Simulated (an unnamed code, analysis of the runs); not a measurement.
# Scatterers in a linear B chain, part 4 of 5

Aim: how strongly do single defects scatter electrons in this chain?

unnamed code; DFT PBE, plane waves, PAW; relaxation of a chain's period (the session's first sound run).

So far, transmission at the energy nearest the Fermi level, one spin: step 7 (transmission, 16 atoms, defect one B replaced by N) 1.50.

## (8) Conductance and thermopower from T(E), 16 atoms

This step: Landauer integrals over the computed T(E), interpolated linearly between its energies (analysis of the runs above).

Conductance and thermopower are moments of T(E) over the thermal window; sliding the window along E stands for a gate that leaves T(E) rigid.

This step gave:

| Item | Value |
| --- | --- |
| conductance at 300 K, interpolated from T(E) | 1.496 G₀ |
| thermopower at 300 K | 1.013 μV/K |
| Lorenz number over L0 | 0.9945 |

T(E) held rigid; rough near sharp steps of T(E). Table of conductance at 300 K by shift of the leads' level:

| shift of the leads' level (eV) | conductance at 300 K (G₀) |
| --- | --- |
| -1.00 | 0.00943 |
| -0.75 | 0.595 |
| -0.50 | 1.17 |
| -0.25 | 1.46 |
| 0.00 | 1.50 |
| 0.25 | 1.40 |
| 0.50 | 1.29 |
| 0.75 | 1.24 |
| 1.00 | 1.25 |
| 1.25 | 1.30 |
| 1.50 | 1.38 |

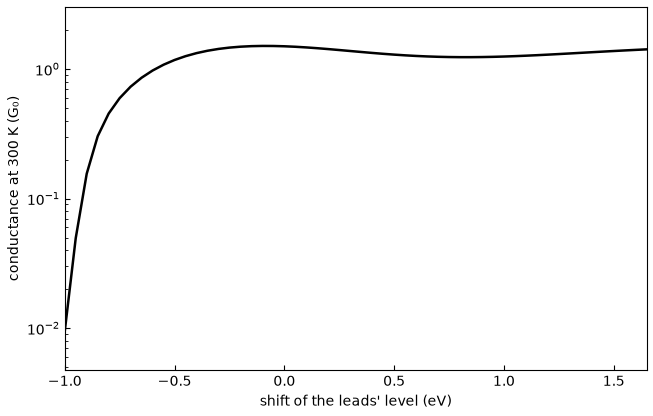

Conductance at 300 K against shift of the leads' level.

T(E) held rigid; rough near sharp steps of T(E). The thermopower at 300 K by shift of the leads' level:

| shift of the leads' level (eV) | thermopower at 300 K (μV/K) |
| --- | --- |
| -1.00 | -354 |
| -0.75 | -34.1 |
| -0.50 | -11.0 |
| -0.25 | -2.90 |
| 0.00 | 1.01 |
| 0.25 | 2.50 |
| 0.50 | 1.99 |
| 0.75 | 0.472 |
| 1.00 | -0.895 |
| 1.25 | -1.55 |
| 1.50 | -1.53 |

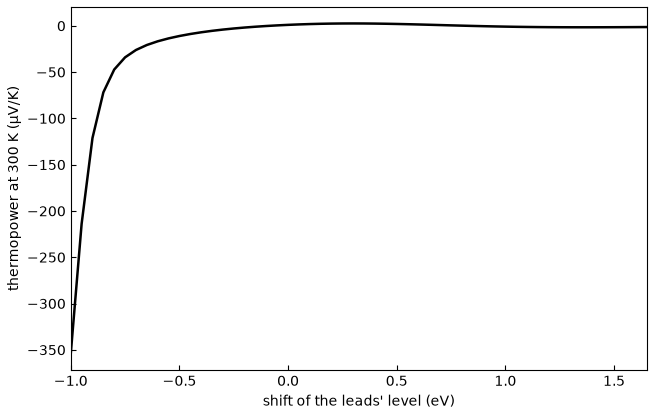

Thermopower at 300 K against shift of the leads' level.

The two levels move by half the bias each and T(E) is held rigid. Current from the zero-bias T(E) against bias:

| bias (V) | current from the zero-bias T(E) (μA) |
| --- | --- |
| 0.000 | 0 |
| 0.100 | 11.6 |
| 0.200 | 23.1 |
| 0.300 | 34.6 |
| 0.400 | 45.9 |
| 0.500 | 57.1 |
| 0.600 | 68.1 |
| 0.700 | 78.8 |
| 0.800 | 89.3 |
| 0.900 | 99.4 |
| 1.000 | 109 |
| 1.100 | 118 |
| 1.200 | 127 |
| 1.300 | 136 |
| 1.400 | 144 |
| 1.500 | 151 |
| 1.600 | 158 |
| 1.700 | 164 |
| 1.800 | 170 |
| 1.900 | 175 |
| 2.000 | 180 |

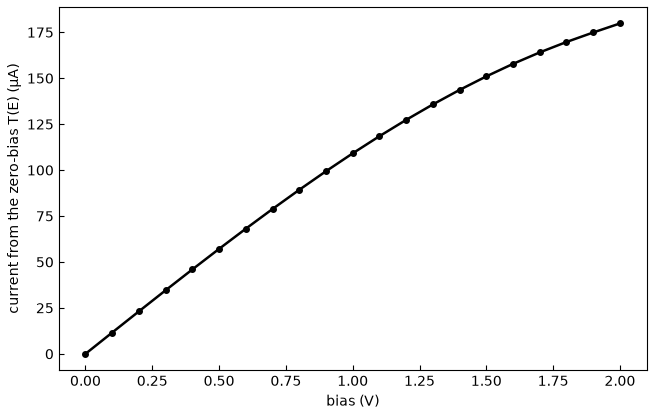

Current from the zero-bias T(E) against bias.

By hand, Mott's formula: S = −(π²k²T/3e) d ln T/dE, and π²k²T/3e = 7.33 μV/K × eV at 300 K. The computed T is 1.51 at -0.075 eV and 1.48 at +0.065 eV, so d ln T/dE ≈ -0.136 per eV and S ≈ 0.997 μV/K, against 1.01 from the integrals.

The thermopower is 1.01 μV/K. The Lorenz ratio is 0.99, where the Wiedemann-Franz law gives 1. Moving the level by up to 0.1 eV either way gives -0.22 to 1.9 μV/K.

## (9) Relaxing the junction, 17 atoms, spin none, defect C set into the chain

This step: DFT PBE, plane waves, PAW; relaxation of a junction in a chain, ends held (unnamed code).

System of this step: linear B chain, C set into the chain. The cell holds 17 atoms: 16 B and 1 C. Its edges and angles: a = 7.500 Å, b = 7.500 Å, c = 26.262 Å, α = 90.0°, β = 90.0°, γ = 90.0°. Regions: held atoms, 8 atoms (8 B); free atoms, 9 atoms (8 B and 1 C). Vacuum lies along a and b. The structure's axis is c.

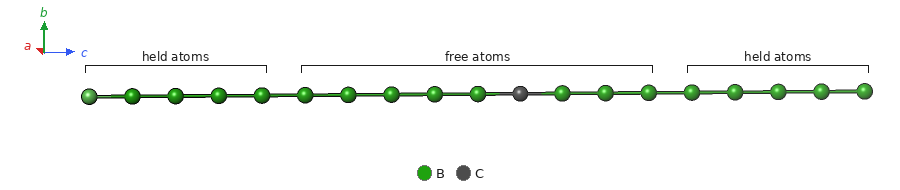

The cell of this step (boron green, carbon dark grey). Some periodic images of atoms are drawn too.

9 atoms at the defect are free to relax, while 8 stay where the perfect chain has them, so that the ends still repeat as a lead.

input.yaml reads:

```yaml
crystal:
  lattice:
    - [7.5, 0.0, 0.0]
    - [0.0, 7.5, 0.0]
    - [0.0, 0.0, 26.2623607315]
  atoms:
    - { symbol: B, position: [0.5, 0.5, 0.0] }
    - { symbol: B, position: [0.5, 0.5, 0.058983561] }
    - { symbol: B, position: [0.5, 0.5, 0.117967121] }
    - { symbol: B, position: [0.5, 0.5, 0.176950682] }
    - { symbol: B, position: [0.5, 0.5, 0.235934242] }
    - { symbol: B, position: [0.5, 0.5, 0.294917803] }
    - { symbol: B, position: [0.5, 0.5, 0.353901364] }
    - { symbol: B, position: [0.5, 0.5, 0.412884924] }
    - { symbol: B, position: [0.5, 0.5, 0.471868485] }
    - { symbol: B, position: [0.5, 0.5, 0.587115076] }
    - { symbol: B, position: [0.5, 0.5, 0.646098636] }
    - { symbol: B, position: [0.5, 0.5, 0.705082197] }
    - { symbol: B, position: [0.5, 0.5, 0.764065758] }
    - { symbol: B, position: [0.5, 0.5, 0.823049318] }
    - { symbol: B, position: [0.5, 0.5, 0.882032879] }
    - { symbol: B, position: [0.5, 0.5, 0.941016439] }
    - { symbol: C, position: [0.5, 0.5, 0.529745993] }
kpoints:
  mp_grid: { grid: [1, 1, 3] }
scf:
  occupations: { method: fermi_dirac, width: 0.05 }
hamiltonian:
  xc: pbe
relax:
  constraints: [{ sites: [0, 1, 2, 3, 12, 13, 14, 15] }]
  f_tol: 0.03
  max_steps: 40
```

Command:

```console
$ dft run input.yaml --threads 4 --pin off --max-ram 8192MiB --backend cpu --events-out ev --progress --plain --runs-dir out
```

Numbers of over 12 decimals in the logs are rounded to 6 here.

What it wrote:

```text
[...]
Crystal: 17 atoms, lattice volume = 1477.258 Å³
Basis set: ecut = 420 eV, 28919 PW (Γ), exchange–correlation on 108×108×360 points (8 copies of the dense FFT grid, shifted against one another)
Bands: 43, of which v1, the nominal top of the filled ones, is band 26 counted from 1 (25 counted from 0)
Symmetry: 8 space group operations
[...]
k-points: 2 of 3 (time reversal used)
[...]
SCF iter   1: F=—  HF=-2717.831691 eV  |F-HF|=—  |Δ(HF+E_count)|=         —  Δρ=3.22e-3  dr2=2.12e-1  ethr=1.77e-3  ⟨swp⟩=5.0  Hψ=356  notcnv=0  defer=8
[...]
SCF iter   6: F=-2717.856819 eV  HF=-2717.856821 eV  |F-HF|=1.29e-6  |Δ(HF+E_count)|=   8.51e-7  Δρ=7.61e-6  dr2=1.83e-6  ethr=4.11e-8  ⟨swp⟩=3.0  Hψ=280  notcnv=0
SCF 1 converged in 6 iterations: F = -2717.856819 eV  dr2 = 1.83e-6
[...]
relax step   1: F+E_penalty+E_count = -2717.85681927 eV  Δ(F+E_penalty+E_count) = +0.000e0 eV  max|allowed force component| = 4.725e0 eV/Å  Δτ_max = 0.0000 Å  (6 SCF iters, dr2 threshold 2.25e-5 eV, accepted)
[...]
SCF iter   6: F=-2718.341223 eV  HF=-2718.341243 eV  |F-HF|=1.94e-5  |Δ(HF+E_count)|=   3.58e-6  Δρ=1.97e-5  dr2=2.51e-5  ethr=1.92e-7  ⟨swp⟩=2.5  Hψ=280  notcnv=0
SCF 2 converged in 6 iterations: F = -2718.341223 eV  dr2 = 2.51e-5
[...]
relax step   2: F+E_penalty+E_count = -2718.34122339 eV  Δ(F+E_penalty+E_count) = -4.844e-1 eV  max|allowed force component| = 1.801e0 eV/Å  Δτ_max = 0.0992 Å  (6 SCF iters, dr2 threshold 1.00e-4 eV, accepted)
[...]
SCF iter   5: F=-2718.394912 eV  HF=-2718.394973 eV  |F-HF|=6.17e-5  |Δ(HF+E_count)|=   5.11e-5  Δρ=3.67e-5  dr2=7.62e-5  ethr=1.92e-7  ⟨swp⟩=3.5  Hψ=305  notcnv=0
SCF 3 converged in 5 iterations: F = -2718.394912 eV  dr2 = 7.62e-5
[...]
relax step   3: F+E_penalty+E_count = -2718.39491157 eV  Δ(F+E_penalty+E_count) = -5.369e-2 eV  max|allowed force component| = 3.035e-1 eV/Å  Δτ_max = 0.0479 Å  (5 SCF iters, dr2 threshold 1.00e-4 eV, accepted)
[...]
relax step   4: F+E_penalty+E_count = -2718.39711195 eV  Δ(F+E_penalty+E_count) = -2.200e-3 eV  max|allowed force component| = 7.617e-3 eV/Å  Δτ_max = 0.0083 Å  (5 SCF iters, dr2 threshold 5.76e-6 eV, accepted)
[...]
SCF iter   4: F=-2718.397113 eV  HF=-2718.397113 eV  |F-HF|=3.05e-9  |Δ(HF+E_count)|=   5.24e-9  Δρ=3.22e-7  dr2=4.34e-9  ethr=1.92e-10  ⟨swp⟩=4.0  Hψ=254  notcnv=0
SCF 5 converged in 4 iterations: F = -2718.397113 eV  dr2 = 4.34e-9
relax step   5: F+E_penalty+E_count = -2718.39711332 eV  Δ(F+E_penalty+E_count) = -1.369e-6 eV  max|allowed force component| = 7.206e-3 eV/Å  Δτ_max = 0.0000 Å  (4 SCF iters, accepted)
[...]
SCF converged after 4 iterations
Free energy (F): -2718.397113 eV
[...]
Internal energy: -2718.306611 eV  (E = F + TS)
E sigma→0 (E₀):  -2718.351862 eV
Entropy (-TS):   -0.090503 eV (-5.324 meV/atom)
Fermi energy:    -4.490556 eV
[...]
--- Forces (eV/Å), atoms counted from 1 ---
  atom   1  B     -0.00000000     0.00000000    -0.04560180
  atom   2  B     -0.00000000     0.00000000     0.07942782
  atom   3  B      0.00000000     0.00000000     0.00764022
  atom   4  B     -0.00000000     0.00000000     0.64312513
  atom   5  B      0.00000000     0.00000000    -0.00243549
  atom   6  B      0.00000000     0.00000000    -0.00424951
  atom   7  B     -0.00000000     0.00000000     0.00417691
  atom   8  B      0.00000000     0.00000000     0.00501276
  atom   9  B      0.00000000     0.00000000    -0.00281918
  atom  10  B      0.00000000     0.00000000    -0.00351714
  atom  11  B     -0.00000000     0.00000000    -0.00278233
  atom  12  B      0.00000000     0.00000000    -0.00720581
  atom  13  B     -0.00000000     0.00000000    -0.70681071
  atom  14  B      0.00000000     0.00000000    -0.05472519
  atom  15  B     -0.00000000     0.00000000     0.09344743
  atom  16  B      0.00000000     0.00000000    -0.00833322
  atom  17  C     -0.00000000     0.00000000     0.00565829
  max |Σ_I F_I| component: 8.18e-6 eV/Å
--- Band table (eV) ---
  k-point 0: bands = [... 22 lower, -5.2305, -4.7836, -4.7836, -4.6515, -4.6515, -3.8086, -3.8086, -3.5952, ... 13 higher]
  k-point 1: bands = [... 22 lower, -5.1641, -4.9412, -4.9412, -4.4409, -4.4409, -4.0808, -4.0808, -3.2813, ... 13 higher]
--- Relaxed structure (5 steps of the walk, 5 accepted, 0 SCFs on fresh bases) ---
  F+E_penalty+E_count = -2718.39711332 eV   max|allowed force component| = 7.206e-3 eV/Å
  atoms:
    - { symbol: B, position: [0.5, 0.5, 0.0] }
    - { symbol: B, position: [0.5, 0.5, 0.058984] }
    - { symbol: B, position: [0.5, 0.5, 0.117967] }
    - { symbol: B, position: [0.5, 0.5, 0.176951] }
    - { symbol: B, position: [0.5, 0.5, 0.237054] }
    - { symbol: B, position: [0.5, 0.5, 0.297060] }
    - { symbol: B, position: [0.5, 0.5, 0.356573] }
    - { symbol: B, position: [0.5, 0.5, 0.416382] }
    - { symbol: B, position: [0.5, 0.5, 0.477184] }
    - { symbol: B, position: [0.5, 0.5, 0.583855] }
    - { symbol: B, position: [0.5, 0.5, 0.644643] }
    - { symbol: B, position: [0.5, 0.5, 0.704498] }
    - { symbol: B, position: [0.5, 0.5, 0.764065758] }
    - { symbol: B, position: [0.5, 0.5, 0.823049] }
    - { symbol: B, position: [0.5, 0.5, 0.882033] }
    - { symbol: B, position: [0.5, 0.5, 0.941016] }
    - { symbol: C, position: [0.5, 0.5, 0.530520] }
```

Elapsed: 11 s, on 4 threads of Intel Xeon Platinum 8488C (Sapphire Rapids), shared host; peak memory 1.2 GiB.

Step by step:

| step | energy less that of the first step (eV) | largest force component (eV/Å) |
| --- | --- | --- |
| 1 | 0.0000 | 4.7249 |
| 2 | -0.4844 | 1.8010 |
| 3 | -0.5381 | 0.3035 |
| 4 | -0.5403 | 0.0076 |
| 5 | -0.5403 | 0.0072 |

Forces are held to the 8 operations that the run works with; a distortion that breaks them can't arise in this run.

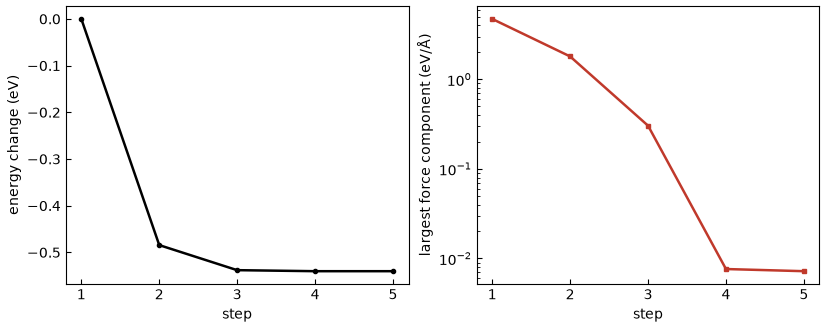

Energy and largest force along the relaxation.

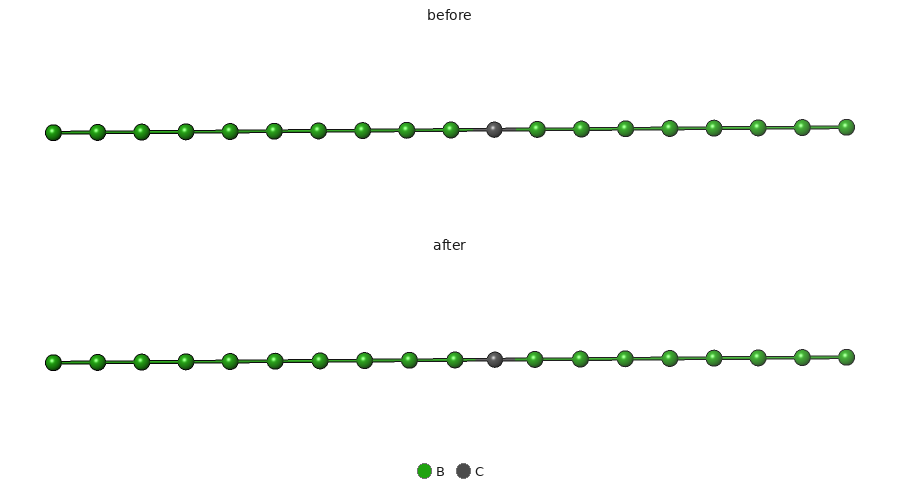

Before and after, at one scale.

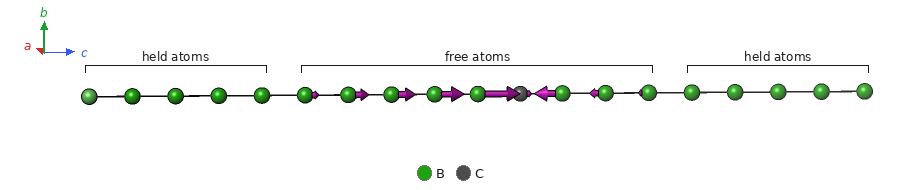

Displacements in the relaxation, exaggerated; the longest in the cell stands for 0.14 Å. Some periodic images of atoms are drawn too.

The atoms that moved most (Å):

| atom | dx | dy | dz | length |
| --- | --- | --- | --- | --- |
| B9 | 0.000 | 0.000 | 0.140 | 0.140 |
| B8 | 0.000 | 0.000 | 0.092 | 0.092 |
| B10 | 0.000 | 0.000 | -0.086 | 0.086 |
| B7 | 0.000 | 0.000 | 0.070 | 0.070 |
| B6 | 0.000 | 0.000 | 0.056 | 0.056 |
| B11 | 0.000 | 0.000 | -0.038 | 0.038 |
| B5 | 0.000 | 0.000 | 0.029 | 0.029 |
| C17 | 0.000 | 0.000 | 0.020 | 0.020 |

Numbers from this step:

- energy at zero smearing: -2718.3519 eV

The largest force component on a free atom ends at 0.007 eV/Å, under the limit of 0.03. C ends nearest to B at 1.40 Å and B at 1.40 Å.

## (10) Transmission, 17 atoms, defect C set into the chain

This step: DFT PBE, plane waves, PAW; transmission of a junction in a chain (unnamed code).

The transmission is computed for this geometry in the same way.

input.yaml reads:

```yaml
crystal:
  lattice:
    - [7.5, 0.0, 0.0]
    - [0.0, 7.5, 0.0]
    - [0.0, 0.0, 26.2623607315]
  atoms:
    - { symbol: B, position: [0.5, 0.5, 0.0] }
    - { symbol: B, position: [0.5, 0.5, 0.058983561] }
    - { symbol: B, position: [0.5, 0.5, 0.117967121] }
    - { symbol: B, position: [0.5, 0.5, 0.176950682] }
    - { symbol: B, position: [0.5, 0.5, 0.2370536253] }
    - { symbol: B, position: [0.5, 0.5, 0.2970602011] }
    - { symbol: B, position: [0.5, 0.5, 0.35657257] }
    - { symbol: B, position: [0.5, 0.5, 0.4163820038] }
    - { symbol: B, position: [0.5, 0.5, 0.4771842141] }
    - { symbol: B, position: [0.5, 0.5, 0.5838545927] }
    - { symbol: B, position: [0.5, 0.5, 0.6446432359] }
    - { symbol: B, position: [0.5, 0.5, 0.7044975473] }
    - { symbol: B, position: [0.5, 0.5, 0.764065758] }
    - { symbol: B, position: [0.5, 0.5, 0.823049318] }
    - { symbol: B, position: [0.5, 0.5, 0.882032879] }
    - { symbol: B, position: [0.5, 0.5, 0.941016439] }
    - { symbol: C, position: [0.5, 0.5, 0.530519654] }
kpoints:
  mp_grid: { grid: [1, 1, 5] }
scf:
  occupations: { method: fermi_dirac, width: 0.05 }
hamiltonian:
  xc: pbe
output:
  transmission:
    e_range: [-2, 2]
    de: 0.035
    kmesh: [1, 1]
    reduced_basis: true
    leads: [[15, 0]]
  dos: { projected: true, e_range: [-4, 3] }
  write_potential: true
  write_density: true
  volumetric_format: npy
```

What it wrote:

```text
[...]
Crystal: 17 atoms, lattice volume = 1477.258 Å³
Basis set: ecut = 420 eV, 28919 PW (Γ)
Bands: 43, of which v1, the nominal top of the filled ones, is band 26 counted from 1 (25 counted from 0)
Symmetry: 8 space group operations
[...]
k-points: 3 of 5 (time reversal used)
[...]
SCF iter   1: F=—  HF=-2718.393049 eV  |F-HF|=—  |Δ(HF+E_count)|=         —  Δρ=3.37e-3  dr2=3.73e-1  ethr=1.77e-3  ⟨swp⟩=5.0  Hψ=539  notcnv=0  defer=10
[...]
SCF iter   8: F=-2718.399839 eV  HF=-2718.399839 eV  |F-HF|=4.12e-8  |Δ(HF+E_count)|=   1.57e-7  Δρ=1.75e-6  dr2=8.79e-8  ethr=1.92e-10  ⟨swp⟩=24.7  Hψ=1063  notcnv=0
SCF 1 converged in 8 iterations: F = -2718.399839 eV  dr2 = 8.79e-8
[...]
transmission: 33 of 198 steps passed
transmission: 66 of 198 steps passed
[...]
transmission: 198 of 198 steps passed
[...]
SCF converged after 8 iterations
Free energy (F): -2718.399839 eV
[...]
Internal energy: -2718.315740 eV  (E = F + TS)
E sigma→0 (E₀):  -2718.357790 eV
Entropy (-TS):   -0.084100 eV (-4.947 meV/atom)
Fermi energy:    -4.506906 eV
[...]
--- Band table (eV) ---
  k-point 0: bands = [... 22 lower, -5.2306, -4.7834, -4.7834, -4.6522, -4.6522, -3.8086, -3.8086, -3.5951, ... 13 higher]
  k-point 1: bands = [... 22 lower, -5.2022, -4.8703, -4.8703, -4.5464, -4.5464, -3.9520, -3.9520, -3.4362, ... 13 higher]
  k-point 2: bands = [... 22 lower, -5.1460, -4.9690, -4.9690, -4.3914, -4.3914, -4.1378, -4.1378, -3.2080, ... 13 higher]
--- Transmission ---
  basis      : 497 plane waves across, 33 finite elements along
  points     : 1, standing for a mesh of 1 x 1
[...]
filled         : 6.4 meV under the level at which it is neutral
    channels       : 2.000000e0 a spin
[...]
junction   : crystal 0 to crystal 0, -0.20 to 24.51 Å
    transmission   : 1.555597e0 a spin
[...]
conductance    : 2.1403e14 S/m² at 300 K (2.1401e14 on every other energy)
[...]
resistance     : 1.0425e-3 Ω µm² beyond half of each lead's own
```

Run time: 14 s. Hardware: 4 threads; peak memory 1.4 GiB; 51 s of CPU time.

Numbers from this step:

- energy at zero smearing: -2718.3578 eV
- transmission at the energy nearest the Fermi level, one spin: 1.556
- step of the lead's Hamiltonian: 23.3 meV
- conductance of the junction: 1.554 G₀

The transmission, one spin by energy, zero at the Fermi level:

| energy (eV) | transmission, one spin |
| --- | --- |
| -2.0000 | 0 |
| -1.7550 | 0 |
| -1.5100 | 0 |
| -1.2650 | 0 |
| -0.9850 | 0 |
| -0.7400 | 0.519 |
| -0.4950 | 1.14 |
| -0.2500 | 1.47 |
| -0.0050 | 1.56 |
| 0.2400 | 1.53 |
| 0.4850 | 1.48 |
| 0.7650 | 1.47 |
| 1.0100 | 1.49 |
| 1.2550 | 1.51 |
| 1.5000 | 1.53 |
| 1.7450 | 1.56 |

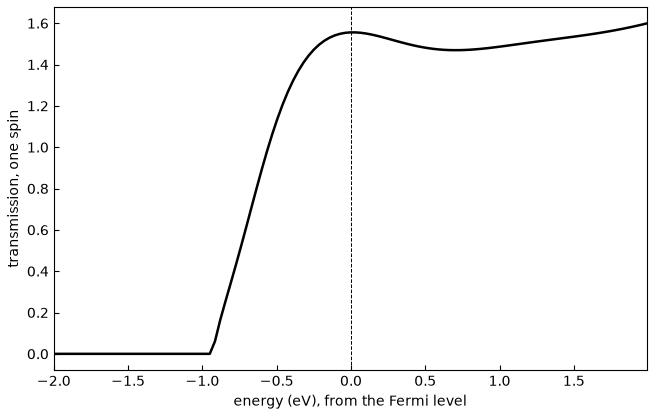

Transmission, one spin against energy.

[end of part 4 of 5]

[Logs are printed without paths, hosts, clocks, repeated set-up lines and the standing remarks that a program may print on its own settings, such as how far it seeks lower states.]

[Hosts, paths, dates, database ids (printed as entryN), source tags and the programs' standing remarks are cut or masked in the printed files.]
